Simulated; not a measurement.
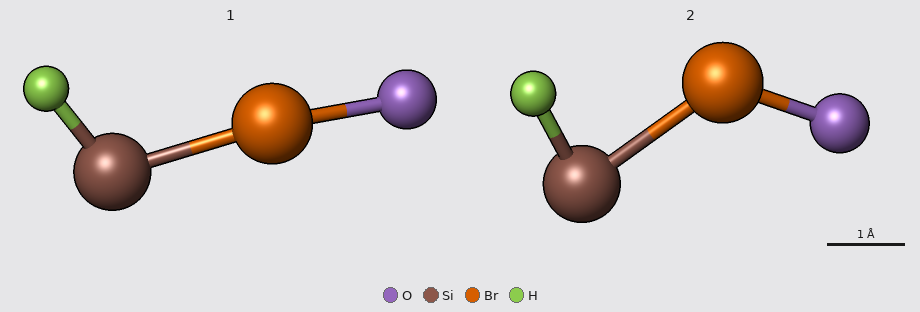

Two geometries of SiHOBr, drawn at one scale. One is the start of a relaxation, the other its converged end. Style: ball-and-stick. Shown from a free direction.

The calculation used an electronic-structure code, RKS PBE-D4/def2-SVP. Settings: force threshold 0.03 eV/Å; at most 250 steps.

Which geometry has the lower energy?

Structure 2 is the relaxed one. After 7 accepted moves (8 points after the start) the energy has fallen by 168.5 kJ/mol. The largest force component goes from 3 to 0.016 eV/Å. The line search rejected the trial step at point 5 of the run, counted from 0. The Br atom moves most after the best rigid fit: 0.55 Å. Largest moves by element: Br 0.55 Å, O 0.47 Å, H 0.37 Å, Si 0.29 Å. Near-neighbour distances that change, for instance: Br–O 1.860 → 1.707 Å, Br–Si 2.179 → 2.305 Å, H–Si 1.476 → 1.557 Å. Among the angles between lasting bonds that change: O–Br–Si 156.7° → 117.5°, Br–Si–H 108.3° → 77.6°. Among other motions, groups turn about Br–Si by about 50°.

The run behind this (4 atoms in its input) took 10 s of wall time on 2 threads of Arm Neoverse V2. Command: `dft run in.yaml --threads 2 --pin off --events-out ev --progress --plain --max-ram 4352MiB`. The host was shared with other jobs. The program was a development build.
